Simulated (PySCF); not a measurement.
Geometry relaxation of CH$_{3}$BCuF$_{2}$ (charge +1)

The run: geometry relaxation of CH$_{3}$BCuF$_{2}$, charge +1. Method and program: PBE0-D3(BJ)/def2-SVP geometry optimisation, gas phase (PySCF 2.14.0).

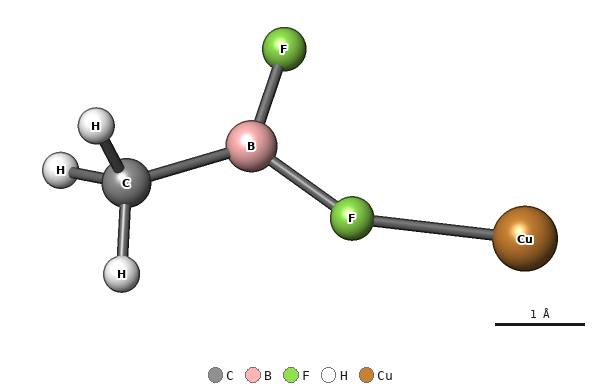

Figure 1. The starting structure (ball-and-stick view, seen at a tilt). Sticks mark near contacts. Bond lengths as drawn: B–C 1.54 Å, B–F 1.30 to 1.41 Å, Cu–F 1.97 Å and C–H 1.09 Å.

## The input
```
{"job": {"xc": "PBE0", "basis": "def2-SVP", "d3": "d3bj", "grid": 1, "kind": "geom"}, "charge": 1, "multiplicity": 1}
C     -0.706953    -0.172059    -0.107445
B      0.789227     0.150896     0.069915
F      1.779696    -0.843932     0.160050
F      1.365254     1.308924     0.169141
H     -1.272998     0.115870     0.780295
H     -0.903181    -1.222319    -0.296800
H     -1.147470     0.416059    -0.912365
Cu     3.681942    -1.294652     0.412383
```

The first line tells a small driver script what to run in PySCF; the rest is the geometry in Å.

Command:
```bash
OMP_NUM_THREADS=1 python <driver script> task.json out
```

## What the program printed
```
step   0  E = -1903.87338442  max force = 0.009991
step   1  E = -1903.87513953  max force = 0.002757
step   2  E = -1903.87520679  max force = 0.003307
step   3  E = -1903.87534419  max force = 0.002128
step   4  E = -1903.87545664  max force = 0.001203
step   5  E = -1903.87557550  max force = 0.002999
step   6  E = -1903.87566828  max force = 0.003070
step   7  E = -1903.87596826  max force = 0.003351
step   8  E = -1903.86867567  max force = 0.037246
step   9  E = -1903.87661187  max force = 0.009791
step  10  E = -1903.87697482  max force = 0.007569
step  11  E = -1903.87708873  max force = 0.002315
step  12  E = -1903.87679908  max force = 0.008333
step  13  E = -1903.87746640  max force = 0.004210
step  14  E = -1903.87754127  max force = 0.001011
step  15  E = -1903.87755372  max force = 0.000608
step  16  E = -1903.87755643  max force = 0.000620
step  17  E = -1903.87756024  max force = 0.000280
optimisation converged
```

## Trajectory as extended XYZ (Å, eV, eV/Å), 18 frames, from step=0 to step=17
```
8
Properties=species:S:1:pos:R:3:forces:R:3 step=0 energy=-51807.03360
C    -0.7069   -0.1721   -0.1075    0.5089  -0.0646   0.0363
B     0.7892    0.1509    0.0699    0.1237  -0.0518   0.0195
F     1.7797   -0.8439    0.1600   -0.5138  -0.3146  -0.0609
F     1.3653    1.3089    0.1691   -0.1229   0.4529   0.0021
H    -1.2730    0.1159    0.7803   -0.0703   0.1389   0.4424
H    -0.9032   -1.2223   -0.2968   -0.0346  -0.4593  -0.0840
H    -1.1475    0.4161   -0.9124   -0.0137   0.2738  -0.3702
Cu    3.6819   -1.2947    0.4124    0.1227   0.0247   0.0147
8
Properties=species:S:1:pos:R:3:forces:R:3 step=1 energy=-51807.08136
C    -0.6831   -0.1588   -0.2120   -0.1016   0.0133  -0.0172
B     0.7942    0.0986    0.0986   -0.1262  -0.0747   0.0464
F     1.6586   -0.9794    0.3020    0.1418   0.0454  -0.0135
F     1.4046    1.2414    0.2508    0.0876  -0.0608  -0.0185
H    -1.2797    0.1555    0.6644    0.0132   0.0015  -0.0185
H    -0.9078   -1.2128   -0.4204    0.0132   0.0169   0.0032
H    -1.0351    0.4649   -1.0498    0.0528   0.0199   0.0233
Cu    3.6342   -1.1507    0.6457   -0.0808   0.0384  -0.0053
8
Properties=species:S:1:pos:R:3:forces:R:3 step=2 energy=-51807.08319
C    -0.6945   -0.1533   -0.2119    0.0097  -0.1136   0.0520
B     0.7889    0.0608    0.1050    0.0555   0.0573  -0.0120
F     1.6750   -0.9996    0.3022   -0.0967  -0.1701  -0.0345
F     1.4176    1.1944    0.2494    0.0431   0.1594   0.0148
H    -1.2861    0.1744    0.6622    0.0065  -0.0017  -0.0055
H    -0.9484   -1.1983   -0.4295   -0.0162   0.0037  -0.0062
H    -1.0160    0.4892   -1.0467    0.0498   0.0208  -0.0052
Cu    3.6493   -1.1090    0.6483   -0.0516   0.0441  -0.0034
8
Properties=species:S:1:pos:R:3:forces:R:3 step=3 energy=-51807.08693
C    -0.6916   -0.1529   -0.2097    0.0059  -0.0306   0.0444
B     0.7904    0.0651    0.1065    0.0492   0.0305  -0.0204
F     1.6639   -1.0068    0.2951   -0.0396  -0.1094  -0.0143
F     1.4257    1.1969    0.2510    0.0081   0.0382   0.0151
H    -1.2847    0.1749    0.6629   -0.0083   0.0059  -0.0059
H    -0.9463   -1.1969   -0.4307    0.0014   0.0072  -0.0062
H    -1.0047    0.4936   -1.0445    0.0073   0.0189  -0.0128
Cu    3.6331   -1.1154    0.6485   -0.0241   0.0393   0.0002
8
Properties=species:S:1:pos:R:3:forces:R:3 step=4 energy=-51807.08998
C    -0.6902   -0.1455   -0.2071    0.0161   0.0543   0.0125
B     0.7942    0.0539    0.1058    0.0543   0.0168   0.0069
F     1.6498   -1.0346    0.2791   -0.0406  -0.0575  -0.0136
F     1.4473    1.1769    0.2584   -0.0254  -0.0618   0.0098
H    -1.2816    0.1869    0.6644   -0.0082   0.0103  -0.0039
H    -0.9595   -1.1831   -0.4385    0.0083   0.0027  -0.0086
H    -0.9835    0.5152   -1.0385   -0.0326   0.0012  -0.0107
Cu    3.6095   -1.1112    0.6556    0.0282   0.0340   0.0077
8
Properties=species:S:1:pos:R:3:forces:R:3 step=5 energy=-51807.09322
C    -0.6877   -0.1211   -0.2035    0.0421   0.1542  -0.0453
B     0.8035    0.0143    0.1027    0.0565  -0.0355   0.0338
F     1.6188   -1.1095    0.2348   -0.1010   0.0218  -0.0203
F     1.5026    1.1091    0.2815   -0.0633  -0.1433   0.0040
H    -1.2687    0.2239    0.6693   -0.0043   0.0101   0.0087
H    -1.0007   -1.1395   -0.4610    0.0137  -0.0088  -0.0053
H    -0.9371    0.5730   -1.0233   -0.0798  -0.0274  -0.0021
Cu    3.5553   -1.0918    0.6787    0.1362   0.0289   0.0265
8
Properties=species:S:1:pos:R:3:forces:R:3 step=6 energy=-51807.09574
C    -0.6858   -0.1034   -0.2035    0.0329   0.1428  -0.0713
B     0.8088   -0.0165    0.0981    0.0381  -0.0818   0.0370
F     1.6010   -1.1580    0.2052   -0.1371   0.0490  -0.0242
F     1.5352    1.0576    0.2999   -0.0282  -0.0939   0.0043
H    -1.2552    0.2487    0.6739    0.0010   0.0011   0.0147
H    -1.0280   -1.1087   -0.4749    0.0074  -0.0141   0.0015
H    -0.9167    0.6079   -1.0146   -0.0720  -0.0348   0.0067
Cu    3.5266   -1.0691    0.6950    0.1579   0.0318   0.0313
8
Properties=species:S:1:pos:R:3:forces:R:3 step=7 energy=-51807.10391
C    -0.6816   -0.0745   -0.2071   -0.0081   0.0469  -0.0793
B     0.8161   -0.0745    0.0888   -0.0373  -0.1685  -0.0030
F     1.5721   -1.2381    0.1600   -0.1723   0.0454  -0.0179
F     1.5871    0.9614    0.3338    0.1168   0.0837   0.0376
H    -1.2253    0.2867    0.6832    0.0030  -0.0161   0.0144
H    -1.0726   -1.0581   -0.4937   -0.0062  -0.0115   0.0138
H    -0.8968    0.6584   -1.0031   -0.0146  -0.0252   0.0142
Cu    3.4869   -1.0028    0.7172    0.1189   0.0453   0.0202
8
Properties=species:S:1:pos:R:3:forces:R:3 step=8 energy=-51806.90547
C    -0.6331    0.0151   -0.2094    0.0116  -0.0131  -0.0129
B     0.8419   -0.2801    0.0469   -0.9397  -1.1807  -0.5408
F     1.4558   -1.5030   -0.0185   -0.8010   0.1786  -0.1894
F     1.7738    0.5859    0.4358   -0.3203   1.7519   0.1147
H    -1.0856    0.3877    0.7271   -0.0061  -0.0161   0.0153
H    -1.1872   -0.8702   -0.5490    0.0320   0.0026   0.0429
H    -0.7717    0.8257   -0.9439    0.1082   0.0232   0.0057
Cu    3.1921   -0.7026    0.7901    1.9153  -0.7463   0.5644
8
Properties=species:S:1:pos:R:3:forces:R:3 step=9 energy=-51807.12142
C    -0.6643   -0.0277   -0.2127   -0.0194  -0.0249  -0.0408
B     0.8271   -0.1846    0.0750   -0.3023  -0.5035  -0.1553
F     1.5086   -1.3825    0.0917   -0.3539   0.0539  -0.0567
F     1.6875    0.7700    0.3907    0.3189   0.4338   0.1484
H    -1.1632    0.3474    0.6986   -0.0039  -0.0160   0.0062
H    -1.1422   -0.9661   -0.5222    0.0015   0.0050   0.0240
H    -0.8411    0.7412   -0.9829    0.0577   0.0110   0.0052
Cu    3.3737   -0.8391    0.7409    0.3013   0.0408   0.0690
8
Properties=species:S:1:pos:R:3:forces:R:3 step=10 energy=-51807.13130
C    -0.6638   -0.0201   -0.2239   -0.0517  -0.1175   0.0064
B     0.8192   -0.2099    0.0907   -0.1929  -0.3411  -0.0205
F     1.4852   -1.4084    0.1473   -0.2955   0.0208  -0.1168
F     1.6944    0.7389    0.4146    0.2405   0.3892   0.0586
H    -1.1629    0.3738    0.6804    0.0113  -0.0155  -0.0043
H    -1.1555   -0.9575   -0.5159   -0.0002   0.0107   0.0178
H    -0.8336    0.7356   -1.0076    0.1094   0.0228   0.0055
Cu    3.4029   -0.7939    0.6936    0.1792   0.0306   0.0533
8
Properties=species:S:1:pos:R:3:forces:R:3 step=11 energy=-51807.13440
C    -0.6720   -0.0298   -0.2233   -0.0850  -0.1121   0.0579
B     0.8089   -0.1959    0.1042    0.1191   0.0592   0.0017
F     1.4870   -1.3838    0.1671   -0.0769  -0.0234  -0.0336
F     1.6722    0.7810    0.4039    0.0734  -0.0145  -0.0002
H    -1.1826    0.3666    0.6734   -0.0050  -0.0021  -0.0170
H    -1.1504   -0.9756   -0.5085   -0.0154   0.0102  -0.0041
H    -0.8331    0.7188   -1.0152    0.0667   0.0177   0.0017
Cu    3.4560   -0.8229    0.6775   -0.0769   0.0649  -0.0063
8
Properties=species:S:1:pos:R:3:forces:R:3 step=12 energy=-51807.12651
C    -0.6539    0.0048   -0.2195   -0.1057  -0.0476   0.1563
B     0.7991   -0.3015    0.1069    0.1617  -0.0112  -0.1510
F     1.4079   -1.5072    0.1058   -0.1855   0.0139   0.0095
F     1.7417    0.6243    0.4421   -0.2910   0.1257  -0.0145
H    -1.1314    0.4218    0.6860   -0.0230   0.0238  -0.0364
H    -1.2114   -0.8881   -0.5288   -0.0069   0.0105  -0.0342
H    -0.7295    0.7862   -0.9920    0.0218   0.0185  -0.0140
Cu    3.3635   -0.6817    0.6784    0.4285  -0.1337   0.0842
8
Properties=species:S:1:pos:R:3:forces:R:3 step=13 energy=-51807.14467
C    -0.6657   -0.0050   -0.2181   -0.0488  -0.0363   0.1128
B     0.8019   -0.2551    0.1100    0.1385   0.1558  -0.0588
F     1.4295   -1.4575    0.1246    0.0342   0.0186   0.0373
F     1.7118    0.6949    0.4312   -0.0645  -0.2165  -0.0186
H    -1.1624    0.4089    0.6781   -0.0070   0.0161  -0.0252
H    -1.1945   -0.9174   -0.5212   -0.0015   0.0105  -0.0284
H    -0.7616    0.7650   -1.0002    0.0053   0.0089  -0.0101
Cu    3.4268   -0.7754    0.6747   -0.0562   0.0429  -0.0088
8
Properties=species:S:1:pos:R:3:forces:R:3 step=14 energy=-51807.14671
C    -0.6660   -0.0052   -0.2153   -0.0075  -0.0163   0.0453
B     0.8041   -0.2599    0.1024    0.0402   0.0415   0.0163
F     1.4312   -1.4621    0.1215   -0.0120  -0.0199  -0.0110
F     1.7162    0.6824    0.4306   -0.0233  -0.0520  -0.0205
H    -1.1596    0.4099    0.6817    0.0043   0.0065  -0.0103
H    -1.1999   -0.9128   -0.5240    0.0060   0.0067  -0.0134
H    -0.7597    0.7680   -0.9950   -0.0018   0.0086  -0.0100
Cu    3.4196   -0.7618    0.6773   -0.0060   0.0249   0.0037
8
Properties=species:S:1:pos:R:3:forces:R:3 step=15 energy=-51807.14705
C    -0.6655   -0.0033   -0.2116    0.0072   0.0071   0.0057
B     0.8037   -0.2698    0.0995    0.0093   0.0022   0.0129
F     1.4264   -1.4727    0.1120   -0.0280  -0.0189  -0.0125
F     1.7216    0.6679    0.4289   -0.0193   0.0005  -0.0100
H    -1.1553    0.4132    0.6863    0.0015   0.0012  -0.0002
H    -1.2063   -0.9042   -0.5272    0.0023   0.0000  -0.0031
H    -0.7520    0.7745   -0.9883   -0.0044   0.0005  -0.0011
Cu    3.4133   -0.7470    0.6796    0.0313   0.0075   0.0082
8
Properties=species:S:1:pos:R:3:forces:R:3 step=16 energy=-51807.14712
C    -0.6653   -0.0015   -0.2097    0.0061   0.0097  -0.0047
B     0.8026   -0.2764    0.0996    0.0046   0.0062   0.0079
F     1.4208   -1.4801    0.1091   -0.0205  -0.0144  -0.0082
F     1.7242    0.6594    0.4284   -0.0193   0.0004  -0.0078
H    -1.1530    0.4167    0.6884    0.0005  -0.0007   0.0024
H    -1.2107   -0.8988   -0.5277    0.0003  -0.0010   0.0011
H    -0.7472    0.7780   -0.9855   -0.0036  -0.0012   0.0017
Cu    3.4145   -0.7388    0.6766    0.0319   0.0009   0.0075
8
Properties=species:S:1:pos:R:3:forces:R:3 step=17 energy=-51807.14723
C    -0.6655    0.0012   -0.2074    0.0015   0.0059  -0.0071
B     0.8011   -0.2829    0.0994    0.0041   0.0144  -0.0004
F     1.4140   -1.4877    0.1055   -0.0045  -0.0070  -0.0003
F     1.7270    0.6510    0.4269   -0.0127  -0.0089  -0.0046
H    -1.1502    0.4204    0.6918    0.0001  -0.0011   0.0033
H    -1.2158   -0.8926   -0.5268   -0.0009  -0.0007   0.0034
H    -0.7440    0.7823   -0.9819   -0.0015  -0.0009   0.0029
Cu    3.4194   -0.7332    0.6717    0.0140  -0.0018   0.0029
```

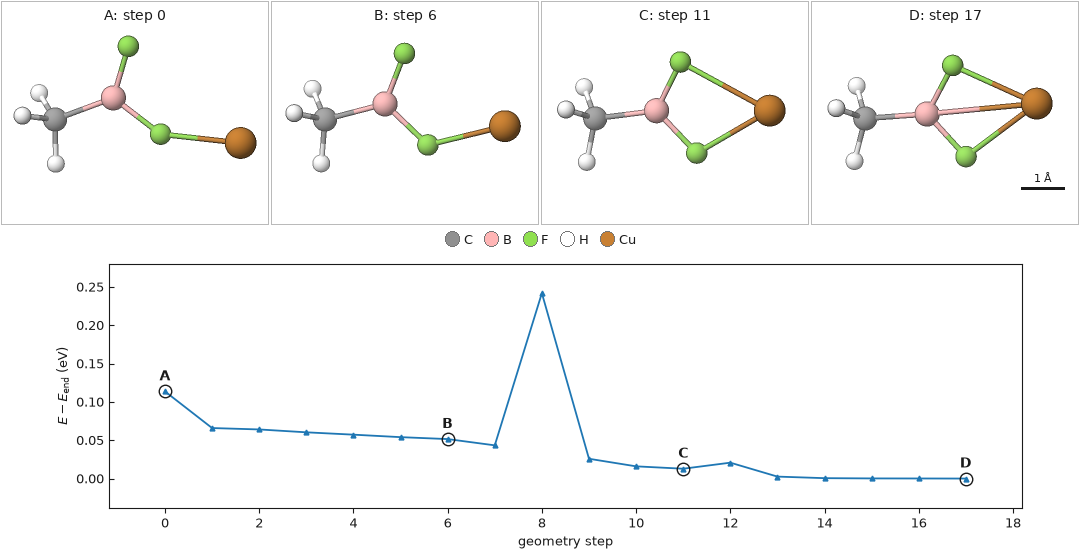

Figure 2. Frames of the relaxation (ball-and-stick view, seen at a tilt) above the curves, on which the letters mark them (steps are counted from 0).

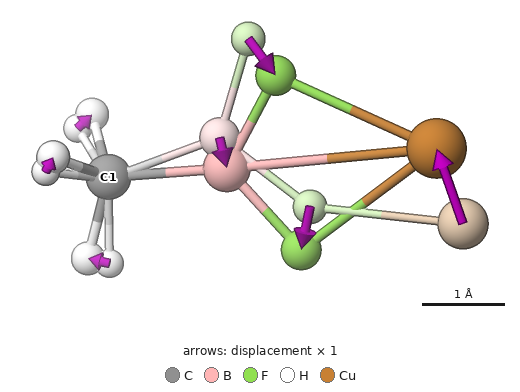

Figure 3. Start (faint) and end (solid) with the displacements as pink arrows, at true length (ball-and-stick view, seen at a tilt). The two geometries are laid on each other by the best rigid fit. Over 17 geometry steps the energy falls by 0.114 eV. Largest force component: 0.51 eV/Å at the start, 0.014 eV/Å at the end. The atom that moves furthest after the best rigid fit is Cu8 (0.98 Å). Largest moves by element: Cu 0.98 Å, F 0.57 Å, B 0.39 Å, H 0.28 Å, C 0.02 Å. Distances before and after: F4–Cu8 3.494 → 2.200 Å, B2–Cu8 3.252 → 2.718 Å, F3–Cu8 1.971 → 2.216 Å, B2–F4 1.297 → 1.355 Å. New bonds form: F4–Cu8 (3.49 → 2.20 Å). Among the angles that change: B2–F3–Cu8 148.1° → 96.2°, C1–B2–F3 122.9° → 127.1°, C1–B2–F4 128.8° → 125.3°. (Atoms are counted from 1 in the order of the input.)

## Key numbers

| quantity | value |
| --- | --- |
| outcome | converged |
| total energy | −1903.877560 hartree |
| point group | C1 |
| hardware | 1 CPU thread, shared host |
| wall time | 70 s |
| peak memory | 0.42 GiB |

Hardware: one thread of Arm Neoverse V1. The machine was shared with other jobs.
